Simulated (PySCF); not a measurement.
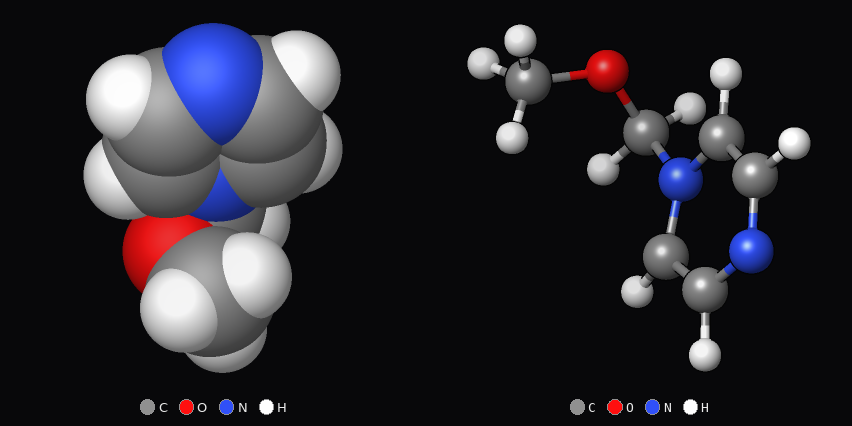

Both panels show the same species.

State: charge +1, singlet. Geometry: a frame of a GFN2-xTB molecular-dynamics simulation, not a minimum.

Description:

It has 18 atoms: 6 carbon, 9 hydrogen, 2 nitrogen and 1 oxygen (C₆H₉N₂O⁺). SMILES: `COC[n+]1ccncc1`. Independent rings (smallest set): 1 of 6 members, 1 of them aromatic. Among its groups: ether. Coordination: 2 C tetrahedral; 1 O bent; 1 N trigonal planar; 4 C trigonal planar; 1 N bent.

Time and hardware: the PBE0/pcSseg-1 NMR shielding run behind this (18 atoms in its input) took 23 s of wall time on one thread (processor not recorded).
